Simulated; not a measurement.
# Be2Al (built on the sites of a database entry of Be2B): a soft mode frozen in

Aim: this structure of Be2Al (built on the sites of a database entry of Be2B) is to be tested for unstable modes, and one is followed downhill.

Method: DFT PBEsol, scalar-relativistic, plane waves, PAW.

The structure was built from a prototype and need not be the compound's stable phase.

### Step 1. The structure

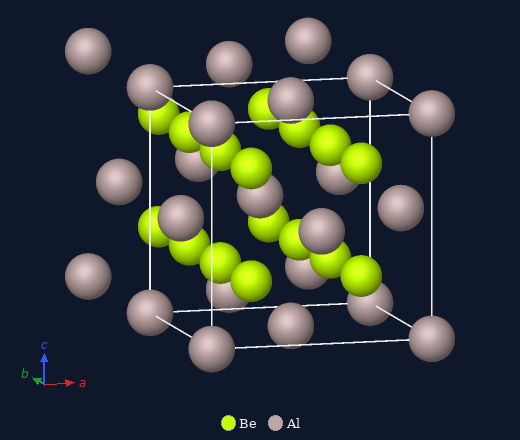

The cell as given, slightly off an axis (beryllium green, aluminium light grey). 1×2×1 cells are drawn. This picture shows the conventional cell, with its axes. Some periodic images of atoms are drawn too.

### Step 2. The dispersion

The cell comes from relaxations at this level that are not shown. Stability and thermal properties need the whole zone. Linear response on a 4×4×4 q mesh gives force constants as far as a supercell of that size would.

input.yaml reads:

```yaml
crystal:
  lattice:
    - [0.0, 2.72517104, 2.72517104]
    - [2.72517104, 0.0, 2.72517104]
    - [2.72517104, 2.72517104, 0.0]
  atoms:
    - { symbol: Be, position: [0.25, 0.25, 0.25] }
    - { symbol: Be, position: [0.75, 0.75, 0.75] }
    - { symbol: Al, position: [0.0, 0.0, 0.0] }
kpoints:
  mp_grid: { grid: [12, 12, 12] }
hamiltonian:
  xc: pbesol
scf:
  occupations: { method: methfessel_paxton, width: 0.15 }
output:
  eigenvalues: true
phonons:
  method: dfpt
  qmesh: [4, 4, 4]
  temperatures: { t_max: 1000, t_step: 50 }
  qpath:
    path:
      - [[0.0, 0.0, 0.0], [0.5, 0.0, 0.5], [0.625, 0.25, 0.625]]
      - [[0.375, 0.375, 0.75], [0.0, 0.0, 0.0], [0.5, 0.5, 0.5], [0.5, 0.25, 0.75], [0.5, 0.0, 0.5]]
    npoints: 10
```

On the command line:

```
> dft run input.yaml --threads 4 --pin off --max-ram 7168MiB --backend cpu --events-out ev --progress --plain --runs-dir out
```

Numbers of over 12 decimals in the logs are rounded to 6 here.

Log:

```text
Engine: dft, aarch64-unknown-linux-gnu
Pseudopotentials: kind: paw
Pseudopotential: Be, paw, valence charge 2, recommended cutoff 420 eV (normal), Be.paw
Pseudopotential: Al, paw, valence charge 3, recommended cutoff 420 eV (normal), Al.paw
Functional definition: PBEsol
  exchange = pbesol_x
  correlation = pbesol_c
Crystal: 3 atoms, lattice volume = 40.477 Å³
Basis set: ecut = 420 eV, 749 PW (Γ), exchange–correlation on 54×54×54 points (8 copies of the dense FFT grid, shifted against one another)
Bands: 8, of which v1, the nominal top of the filled ones, is band 4 counted from 1 (3 counted from 0)
Symmetry: 48 space group operations
k-points: 72 of 1728
Non-local potential: Be, projectors of the file, l = 0: 2, l = 1: 2, l = 2: 1
Non-local potential: Al, projectors of the file, l = 0: 2, l = 1: 2, l = 2: 1
PAW form: soft (Blöchl's): semilocal exchange-correlation on the pseudo side does not see the compensation charge
PAW frozen core: Be, regenerated for the run's functional, and the local potential with it (the file was generated under x = pbe(κ = 0.804, μ = 0.219515), c = pbe(β = 0.066725))
PAW frozen core: Al, regenerated for the run's functional, and the local potential with it (the file was generated under x = pbe(κ = 0.804, μ = 0.219515), c = pbe(β = 0.066725))
PAW one-centre angular grid: Be, 110 points (default); XC on 64 Gauss nodes
PAW one-centre angular grid: Al, 110 points (default); XC on 64 Gauss nodes
Initial density: superposition of atomic densities (neutral atoms: chi_scale 0, normalization atom), corrected by the library's trained network
Initial wavefunctions: pseudopotential atomic-orbital guess
Functional: x = pbesol(κ = 0.804, μ = 0.123457), c = pbesol(β = 0.046)
SCF iter   1: F=—  HF=-703.452480 eV  |F-HF|=—  |Δ(HF+E_count)|=         —  Δρ=2.22e-3  dr2=3.03e-3  ethr=1.77e-3  ⟨swp⟩=5.1  Hψ=4685  notcnv=0
preconditioner: auto → none  [metal: Δε(μ)=0.056 eV  Ē_g=8.113 eV  σ=0.150 eV  W_gap=0.31  n_scr=8 (ndim 8)  ℏωp=15.4 eV  f_vac=0.000  D(μ)=0.92/eV (n_scr^D=8)  sad-step TF]
SCF iter   2: F=—  HF=-703.452015 eV  |F-HF|=—  |Δ(HF+E_count)|=   4.66e-4  S|Δr|=    0.00e0  Δρ=1.46e-3  dr2=1.39e-3  ethr=4.33e-5  ⟨swp⟩=1.0  Hψ=1154  notcnv=0
SCF iter   3: F=—  HF=-703.451741 eV  |F-HF|=—  |Δ(HF+E_count)|=   2.74e-4  S|Δr|=    0.00e0  Δρ=9.37e-5  dr2=3.52e-6  ethr=1.98e-5  ⟨swp⟩=2.0  Hψ=794  notcnv=0
SCF iter   4: F=—  HF=-703.451742 eV  |F-HF|=—  |Δ(HF+E_count)|=   1.60e-6  S|Δr|=    0.00e0  Δρ=1.77e-5  dr2=8.05e-8  ethr=5.03e-8  ⟨swp⟩=2.2  Hψ=798  notcnv=0
SCF iter   5: F=—  HF=-703.451742 eV  |F-HF|=—  |Δ(HF+E_count)|=   1.10e-7  S|Δr|=    0.00e0  Δρ=1.21e-6  dr2=5.07e-10  ethr=1.15e-9  ⟨swp⟩=2.3  Hψ=781  notcnv=0
SCF iter   6: F=-703.451742 eV  HF=-703.451742 eV  |F-HF|=5.34e-12  |Δ(HF+E_count)|=  3.37e-10  S|Δr|=    0.00e0  Δρ=1.29e-7  dr2=4.12e-12  ethr=1.00e-12  ⟨swp⟩=5.0  Hψ=2620  notcnv=0
SCF 1 converged in 6 iterations: F = -703.451742 eV  dr2 = 4.12e-12
  greatest PAW one-centre occupation: 0.466 electrons in one spin orbital (limit 2), on the Al atom at site 2 (counted from 0), in its partial waves of l = 0
phonons: the bands overlap, so this run is a metal and interpolates without the dipole-dipole term. If the crystal is really an insulator or semiconductor, its LO-TO splitting is missing
NSCF: frozen V_eff on 72 k-points
WARN: eigensolver did not converge in 8 slots of this pass, the one above among them; of largest residual over every band (k=15): 1 band(s) unlocked (lowest unlocked band 7, counted from 0; max residual 1.32e-2 eV among the unlocked bands, 1.32e-2 eV over every band); of lowest unlocked band (k=1): band 7
NSCF: frozen V_eff on 163 k-points
DFPT response loops at q = (0, 0, 0) (fractional): preconditioner auto → Kerker (q_TF=auto, 2.036 Å⁻¹) (partly filled bands, converged f_vac=0.000); β = 1.00, the filter's whole step (`scf.mixing.beta` (0.50) is not read by the response loops under this deck's `scf.mixing.preconditioner`; to damp them name `kerker` or `kerker_dos`, under which they read `scf.mixing.beta`, and type it under 1.00, their step now; both keys bind the ground state too); Broyden in place of MSR1
NSCF: frozen V_eff on 1872 k-points
DFPT response loops at q = (0, 0, 0.25) (fractional): mixed as the last ones told, above
NSCF: frozen V_eff on 952 k-points
DFPT response loops at q = (0, 0, -0.5) (fractional): mixed as the last ones told, above
NSCF: frozen V_eff on 1020 k-points
DFPT response loops at q = (0, 0.25, 0.25) (fractional): mixed as the last ones told, above
NSCF: frozen V_eff on 3456 k-points
DFPT response loops at q = (0, 0.25, -0.5) (fractional): mixed as the last ones told, above
NSCF: frozen V_eff on 1872 k-points
DFPT response loops at q = (0, 0.25, -0.25) (fractional): mixed as the last ones told, above
NSCF: frozen V_eff on 560 k-points
DFPT response loops at q = (0, -0.5, -0.5) (fractional): mixed as the last ones told, above
NSCF: frozen V_eff on 1020 k-points
DFPT response loops at q = (0.25, -0.5, -0.25) (fractional): mixed as the last ones told, above
SCF converged after 6 iterations
Stability not checked: this state was not tested for a lower state beside it, because cold or Methfessel-Paxton smearing, or corrected tetrahedra, fill the levels in a way that the test cannot read (fill_not_monotonic; see scf.lower_state_search)
Free energy (F): -703.451742 eV
Harris-Foulkes:  -703.451742 eV  (|F-HF|=5.34e-12)
Internal energy: -703.451450 eV  (E = F + TS)
E sigma→0 (E₀):  -703.451669 eV
Entropy (-TS):   -0.000293 eV (-0.098 meV/atom)
Fermi energy:    5.104935 eV
--- Per-component energies (eV) ---
  E_band       = 10.281181
  E_kinetic    = 58.991731
  E_local      = 0.208088  (includes V_loc(G=0)·N_el)
  E_nonlocal   = 20.448394
  E_hartree    = 2.282711
  E_xc         = -75.938413
  E_vxc        = -67.246869  (∫ρ·V_xc dr)
  E_paw        = -569.580573  (= ΣΔE_a)
  E_vpaw       = -6.685582  (= ΣTr[D̂ρ^β])
  E_aug_tail   = -0.000004  (compensation charges beyond the density's cutoff)
  E_ewald      = -139.901585
  E_core_change = 0.038202  (= ΣΔE_core)
  E_smearing   = -0.000293  (= −TS)
  E_closure    = -0.000000  (closes the sum)
  Σ components = -703.451742   (vs F -703.451742, Δ=0.00e0)
--- Band table (eV; the first three rows and the last of 72) ---
  k-point 0: bands = ["-4.1887", "6.6096", "6.6096", "6.6096", "8.7765", "8.7765", "8.7765", "12.4158"]
  k-point 1: bands = ["-4.0990", "5.8688", "6.5019", "6.5019", "8.8752", "8.8752", "9.1250", "12.4828"]
  k-point 2: bands = ["-3.8306", "4.4808", "6.2863", "6.2863", "8.8935", "8.8935", "9.4583", "12.1659"]
  k-point 71: bands = ["0.0688", "1.4591", "1.4591", "1.9197", "9.3647", "9.3647", "11.5693", "11.9889"]
--- Phonons (Γ-DFPT): 2 representative perturbations + reference (Σ response iterations 6) ---
  ASR residual: 1.998e-5 → 0.000e0 eV/Å²; symmetrization residual: 5.509e-9 eV/Å²
  ASR residual per site (eV/Å²): 2.00e-5 2.00e-5 4.42e-6
  Γ frequencies (cm⁻¹): 0.00 0.00 0.00 278.96 278.96 278.96 483.56 483.56 483.56
--- Phonons (arbitrary-q DFPT): 8 irreducible q on the 4×4×4 mesh ---
  q = [0.0000, 0.0000, 0.0000] (star 1, of the zone-centre solve; hermiticity 1.19e-9, symmetrization 1.82e-15): 0.00 0.00 0.00 278.96 278.96 278.96 483.56 483.56 483.56
  q = [0.0000, 0.0000, 0.2500] (star 8, 2 solved perturbations on 936 of 1728 k-point pairs; hermiticity 9.72e-9, symmetrization 4.08e-15): -72.35 -72.35 96.77 286.49 286.49 353.15 430.25 481.86 481.86
  q = [0.0000, 0.0000, -0.5000] (star 4, 2 solved perturbations on 476 of 1728 k-point pairs; hermiticity 4.71e-9, symmetrization 3.10e-15): -112.59 -112.59 208.28 339.32 339.32 397.74 462.15 472.32 472.32
  q = [0.0000, 0.2500, 0.2500] (star 6, 4 solved perturbations in 1608 linear systems a pass and spin channel, the states on 510 of 1728 k-point pairs; hermiticity 2.39e-8, symmetrization 2.49e-15): -122.77 -122.77 171.35 327.12 327.12 360.77 413.29 478.00 478.00
  q = [0.0000, 0.2500, -0.5000] (star 24, 4 solved perturbations in 5328 linear systems a pass and spin channel, the states on 1728 of 1728 k-point pairs; hermiticity 1.14e-8, symmetrization 3.86e-15): -145.73 -109.98 192.06 355.12 366.47 402.94 451.04 468.66 475.01
  q = [0.0000, 0.2500, -0.2500] (star 12, 4 solved perturbations in 2892 linear systems a pass and spin channel, the states on 936 of 1728 k-point pairs; hermiticity 1.35e-8, symmetrization 4.29e-15): -96.20 -75.98 136.98 320.72 362.14 416.00 416.69 477.28 482.13
  q = [0.0000, -0.5000, -0.5000] (star 3, 4 solved perturbations in 886 linear systems a pass and spin channel, the states on 280 of 1728 k-point pairs; hermiticity 1.65e-8, symmetrization 1.64e-15): -173.05 -173.05 254.56 288.01 398.12 398.12 451.24 451.24 464.69
  q = [0.2500, -0.5000, -0.2500] (star 6, 4 solved perturbations in 1544 linear systems a pass and spin channel, the states on 510 of 1728 k-point pairs; hermiticity 4.46e-9, symmetrization 2.30e-15): -206.22 144.87 144.87 328.47 419.25 448.70 448.70 452.08 455.34
  sum rule: each row above includes the acoustic sum rule's correction from the zone centre's row sums; it moved no ω² by more than (0.78 cm⁻¹)²
  mesh force constants: q→R imaginary residual 4.66e-18; ASR residual 1.998e-5 → 0.000e0 eV/Å²; symmetrization residual 5.329e-15 eV/Å²
  interpolated dispersion: 62 rows × 9 modes
  density of states and harmonic sums: on the 20×20×20 q-mesh, interpolated from the force constants of a 4×4×4 supercell (no non-analytic term)
  largest difference from the sums on the solved wave vectors: F 4.68e-2 eV, S 6.13e-5 and C_V 1.59e-5 eV/K
  zero-point energy: 0.164052 eV/cell   skipped modes (ω ≤ 0): 464, of them read as no rigid motion or as one in doubt: 461 (1.753e0 modes/cell left out, lowest -206.22 cm⁻¹)   left out of the sums: 1.95e-1 of the cell's modes: C_V's classical limit lies that fraction below 3 k_B per atom; for a crystal, a wire or a layer, F and S can be off by more, and a phonons.interpolated_qmesh denser along its periods is the remedy for the sampling
```

It took 97 s on 4 threads of Arm Neoverse V1, shared host; peak memory 1.4 GiB; 6.2 min of CPU time.

The column dr2 measures how far the density is from self-consistency, as an energy; F and HF (Harris–Foulkes) agree once it is small.

This step gave:

```
volume per atom                                         : 13.49 Å³
gap on the k-mesh                                       : 0 eV
sum-rule residual before enforcement                    : 2.00e-5 eV/Å²
lowest frequency on the path                            : -206.2 cm⁻¹
point group                                             : m-3m
highest frequency on the path or at a solved wavevector : 486.4 cm⁻¹
highest optical mode at the zone centre (no LO-TO term) : 483.6 cm⁻¹
lowest optical zone-centre mode                         : 279.0 cm⁻¹
lowest mode on the q mesh (acoustic modes at Γ apart)   : -206.2 cm⁻¹
```

Frequencies (cm⁻¹) solved at each irreducible wavevector; negative means imaginary. Frequencies by wavevector, by row:

| q in reciprocal lattice units | star | mode 1 | mode 2 | mode 3 | mode 4 | mode 5 | mode 6 | mode 7 | mode 8 | mode 9 |
| --- | --- | --- | --- | --- | --- | --- | --- | --- | --- | --- |
| 0 0 0 | 1 | 0 | 0 | 0 | 279 | 279 | 279 | 483.6 | 483.6 | 483.6 |
| 0 0 0.25 | 8 | -72.3 | -72.3 | 96.8 | 286.5 | 286.5 | 353.1 | 430.2 | 481.9 | 481.9 |
| 0 0 -0.5 | 4 | -112.6 | -112.6 | 208.3 | 339.3 | 339.3 | 397.7 | 462.1 | 472.3 | 472.3 |
| 0 0.25 0.25 | 6 | -122.8 | -122.8 | 171.3 | 327.1 | 327.1 | 360.8 | 413.3 | 478 | 478 |
| 0 0.25 -0.5 | 24 | -145.7 | -110 | 192.1 | 355.1 | 366.5 | 402.9 | 451 | 468.7 | 475 |
| 0 0.25 -0.25 | 12 | -96.2 | -76 | 137 | 320.7 | 362.1 | 416 | 416.7 | 477.3 | 482.1 |
| 0 -0.5 -0.5 | 3 | -173.1 | -173.1 | 254.6 | 288 | 398.1 | 398.1 | 451.2 | 451.2 | 464.7 |
| 0.25 -0.5 -0.25 | 6 | -206.2 | 144.9 | 144.9 | 328.5 | 419.2 | 448.7 | 448.7 | 452.1 | 455.3 |

Interpolated from a 4×4×4 q mesh. Phonon branches along the path, in cm⁻¹:

| point | branch 1 | branch 2 | branch 3 | branch 4 | branch 5 | branch 6 | branch 7 | branch 8 | branch 9 |
| --- | --- | --- | --- | --- | --- | --- | --- | --- | --- |
| Γ | 0 | 0 | 0 | 279 | 279 | 279 | 484 | 484 | 484 |
| X | -173 | -173 | 255 | 288 | 398 | 398 | 451 | 451 | 465 |
| U | -154 | -146 | 236 | 317 | 378 | 448 | 450 | 462 | 464 |
| jump to K | -154 | -146 | 236 | 317 | 378 | 448 | 450 | 462 | 464 |
| Γ | 0 | 0 | 0 | 279 | 279 | 279 | 484 | 484 | 484 |
| L | -113 | -113 | 208 | 339 | 339 | 398 | 462 | 472 | 472 |
| W | -206 | 145 | 145 | 328 | 419 | 449 | 449 | 452 | 455 |
| X | -173 | -173 | 255 | 288 | 398 | 398 | 451 | 451 | 465 |

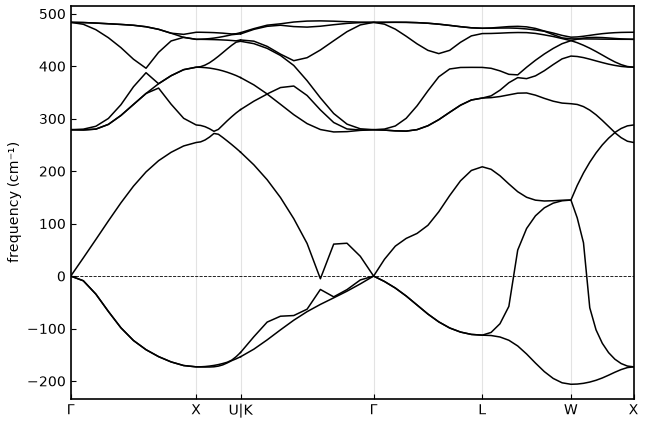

Phonon branches along the path.

Symmetry leaves 8 wavevectors to solve. The lowest mode among them, the acoustic zeros apart, lies at q = (0.25, -0.5, -0.25) and is imaginary, 206.2i cm⁻¹, so the energy falls along it.

### Step 3. The mode frozen in, largest atomic shift 0 Å

The mode followed lies at q = (0, -0.5, -0.5) with frequency 173.0i cm⁻¹ and is 2-fold degenerate, one of the unstable modes though not the softest. At small amplitude the distorted cell has space group no. 11 by a symmetry search on the positions. The undistorted cell that holds it gives the zero of energy on the same k mesh.

System of this step: Be2Al (built on the sites of a database entry of Be2B). The structure is cubic, space group Fm-3m (No. 225). The conventional cell has a = 5.450 Å, b = 5.450 Å, c = 5.450 Å, α = 90.00°, β = 90.00°, γ = 90.00°. Be has 4 Al at 2.36 Å nearest. Nearest to Al lie 8 Be at 2.36 Å. Farther neighbours are not listed.

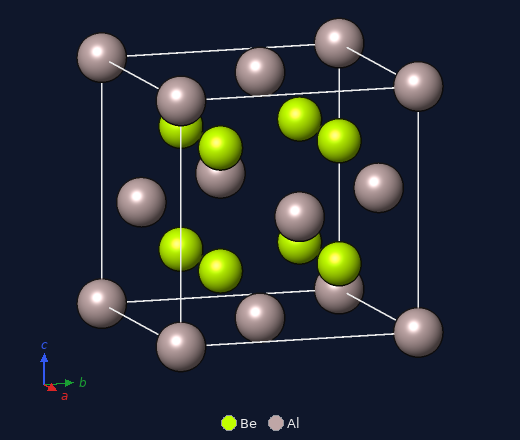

The cell of this step (beryllium green, aluminium light grey). Some periodic images of atoms are drawn too.

input.yaml reads:

```yaml
crystal:
  lattice:
    - [0.0, -2.72517104, -2.72517104]
    - [0.0, 2.72517104, -2.72517104]
    - [5.45034208, 0.0, 0.0]
  atoms:
    - { symbol: Be, position: [0.0, 0.5, 0.75] }
    - { symbol: Be, position: [0.5, 0.0, 0.25] }
    - { symbol: Be, position: [0.0, 0.5, 0.25] }
    - { symbol: Be, position: [0.5, 0.0, 0.75] }
    - { symbol: Al, position: [0.5, 0.5, 0.5] }
    - { symbol: Al, position: [0.0, 0.0, 0.0] }
kpoints:
  mp_grid: { grid: [8, 8, 6] }
hamiltonian:
  xc: pbesol
scf:
  occupations: { method: methfessel_paxton, width: 0.15 }
output:
  forces: true
  stress: true
  eigenvalues: true
```

Log:

```text
[...]
Crystal: 6 atoms, lattice volume = 80.955 Å³
Basis set: ecut = 420 eV, 1539 PW (Γ), exchange–correlation on 54×54×80 points (8 copies of the dense FFT grid, shifted against one another)
Bands: 13, of which v1, the nominal top of the filled ones, is band 7 counted from 1 (6 counted from 0)
Symmetry: 32 space group operations
[...]
k-points: 60 of 384
[...]
k-point 0: bands = [... 3 lower, 3.2792, 3.2792, 5.7814, 6.6088, 6.6088, 6.6126, 7.4825, 8.7741, ... 2 higher]
  k-point 1: bands = [... 3 lower, 3.4007, 3.4007, 5.8254, 6.0516, 6.0516, 6.5399, 7.6281, 8.1933, ... 2 higher]
  k-point 2: bands = [... 3 lower, 3.7624, 3.7624, 5.1479, 5.1479, 5.9517, 6.3586, 6.7919, 8.0694, ... 2 higher]
  k-point 59: bands = [... 3 lower, 1.4603, 1.4603, 1.4603, 1.9186, 1.9186, 9.3655, 9.3655, 9.3655, ... 2 higher]
[key lines of the parts left out:]
SCF converged after 5 iterations
Free energy (F): -1406.920417 eV
Fermi energy:    5.071121 eV
P = ⅓ Tr σ = -0.0892 GPa (-0.892 kbar)
```

It took 1.1 s on 4 threads; peak memory 0.36 GiB.

This step gave:

* pressure: -0.08921 GPa
* energy from the undistorted cell: 0 meV/atom

The run ends at a pressure of -0.09 GPa.

### Step 4. The mode frozen in, largest atomic shift 0.22 Å

The atoms are moved along the unstable eigenvector, the largest shift by 0.22 Å, with the cell fixed.

input.yaml, the sections that differ from step 3:

```yaml
crystal:
  lattice:
    - [0.0, -2.72517104, -2.72517104]
    - [0.0, 2.72517104, -2.72517104]
    - [5.45034208, 0.0, 0.0]
  atoms:
    - { symbol: Be, position: [-0.0301278872, 0.5484859389, 0.75] }
    - { symbol: Be, position: [0.5301278872, -0.0484859389, 0.25] }
    - { symbol: Be, position: [-0.0301278872, 0.5484859389, 0.25] }
    - { symbol: Be, position: [0.5301278872, -0.0484859389, 0.75] }
    - { symbol: Al, position: [0.4765790044, 0.4623077132, 0.5] }
    - { symbol: Al, position: [0.0234209956, 0.0376922868, 0.0] }
# kpoints, hamiltonian, scf, output: as in step 3
```

Log:

```text
[...]
Crystal: 6 atoms, lattice volume = 80.955 Å³
Basis set: ecut = 420 eV, 1539 PW (Γ), exchange–correlation on 54×54×80 points (8 copies of the dense FFT grid, shifted against one another)
Bands: 13, of which v1, the nominal top of the filled ones, is band 7 counted from 1 (6 counted from 0)
Symmetry: 4 space group operations
[...]
k-points: 136 of 384
[...]
k-point 0: bands = [... 3 lower, 3.2243, 3.5012, 5.5279, 6.4931, 6.8194, 6.9018, 6.9373, 8.4918, ... 2 higher]
  k-point 1: bands = [... 3 lower, 3.3441, 3.6229, 5.5758, 5.9497, 6.3491, 6.6996, 7.1306, 7.9727, ... 2 higher]
  k-point 2: bands = [... 3 lower, 3.7004, 3.9850, 5.0736, 5.3417, 5.8537, 6.4103, 6.6912, 7.5844, ... 2 higher]
  k-point 135: bands = [... 3 lower, 1.4503, 1.4913, 1.4913, 1.9600, 1.9600, 9.2184, 9.2184, 9.4014, ... 2 higher]
[key lines of the parts left out:]
SCF converged after 6 iterations
Free energy (F): -1407.028328 eV
Fermi energy:    5.089976 eV
P = ⅓ Tr σ = -0.2250 GPa (-2.250 kbar)
```

Wall time 2.4 s (4 threads); peak memory 0.42 GiB; 9 s of CPU time.

Numbers from this step:

```
pressure                         : -0.2250 GPa
energy from the undistorted cell : -18.08 meV/atom
```

The energy, extrapolated to zero smearing, is -18.08 meV/atom against the undistorted cell.

The run ends at a pressure of -0.22 GPa, with forces up to 0.45 eV/Å.

### Step 5. Energy along the mode, all amplitudes (two of the runs are shown above)

An imaginary frequency means negative curvature, so the energy should fall and then rise again as anharmonic terms take over.

This step gave:

| Property | Result |
| --- | --- |
| depth at the lowest point sampled | 18.08 meV/atom |
| largest atomic shift at that point | 0.22 Å |

Energy from the parent against largest atomic shift:

| largest atomic shift (Å) | energy from the parent (meV/atom) |
| --- | --- |
| 0.000 | 0 |
| 0.040 | -0.943 |
| 0.080 | -3.63 |
| 0.140 | -9.91 |
| 0.220 | -18.1 |
| 0.320 | -12.1 |
| 0.450 | 80.9 |

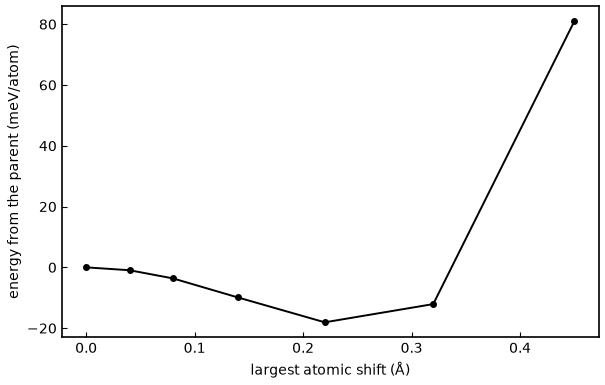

Energy from the parent, plotted against largest atomic shift.

Displacement at unit largest shift by atom:

| atom | x (Å) | y (Å) | z (Å) | size |
| --- | --- | --- | --- | --- |
| Be1 | 0.00 | 0.97 | -0.23 | 1.00 |
| Be2 | 0.00 | -0.97 | 0.23 | 1.00 |
| Be3 | 0.00 | 0.97 | -0.23 | 1.00 |
| Be4 | 0.00 | -0.97 | 0.23 | 1.00 |
| Al5 | 0.00 | -0.18 | 0.76 | 0.78 |
| Al6 | 0.00 | 0.18 | -0.76 | 0.78 |

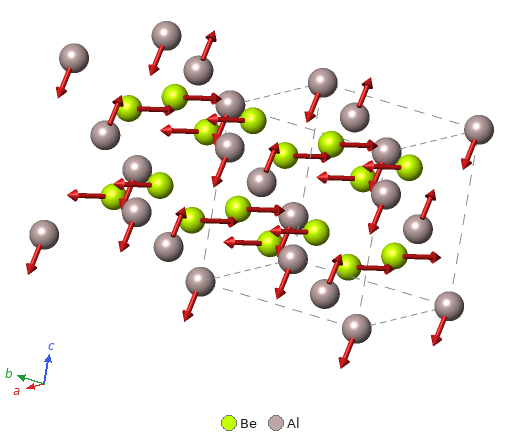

Displacement at unit largest shift as arrows, the longest 1.00 Å. 1×2×1 conventional cells are drawn. Some periodic images of atoms are drawn too.

The lowest of the steps tried is at 0.22 Å, 18.1 meV/atom below the parent; the bottom of the well need not coincide with a step.

(Part 1 of 3 ends here.)

[Logs are printed without paths, hosts, clocks, repeated set-up lines and the standing remarks that a program may print on its own settings, such as how far it seeks lower states.]

[Hosts, paths, dates, database ids (printed as entryN), source tags and the programs' standing remarks are cut or masked in the printed files.]
